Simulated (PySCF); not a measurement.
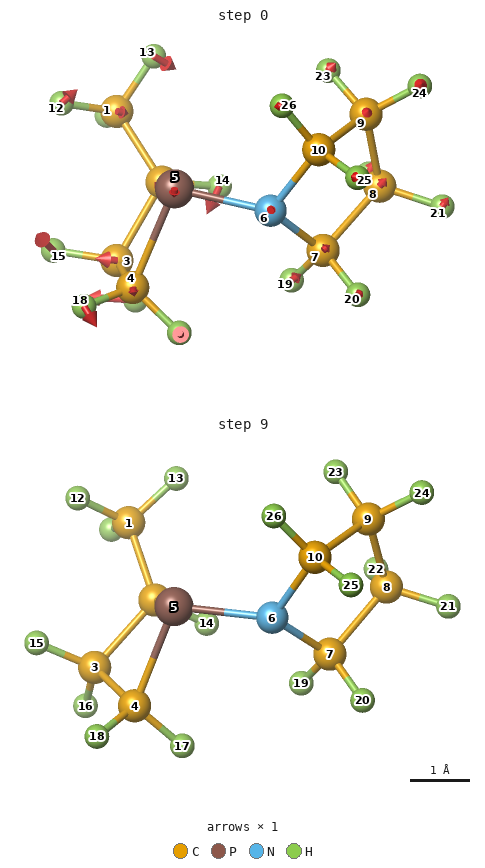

The structure of C8H16NP before (top) and after (bottom) a relaxation, at one scale. The red arrows give the displacements, at their true length.

Style: ball-and-stick. Shown from a free direction.

The start comes from GFN2-xTB. Its atoms were then displaced at random by about 0.01 Å.

All numbers below come from PBE0-D3(BJ)/def2-SVP geometry optimisation, gas phase (PySCF 2.14.0, density-fitted response routines). 

**Summarise the run.**

After 9 geometry steps the energy has fallen by 27.5 kJ/mol. The atom that moves furthest after the best rigid fit is an H atom (0.85 Å). By element the largest moves are H 0.85 Å, C 0.40 Å, P 0.18 Å, N 0.11 Å. Near-neighbour distances that change, for instance: C–H 1.143 → 1.102 Å, C–H 1.060 → 1.100 Å, C–C 1.502 → 1.538 Å, C–P 1.918 → 1.892 Å. Bond angles that change, for instance: C–P–N 102.6° → 107.2°, C–C–P 93.1° → 88.5°, C–C–C 115.3° → 119.6°. Cost: 5.3 min on 1 thread of Arm Neoverse V2, with other jobs on the host.
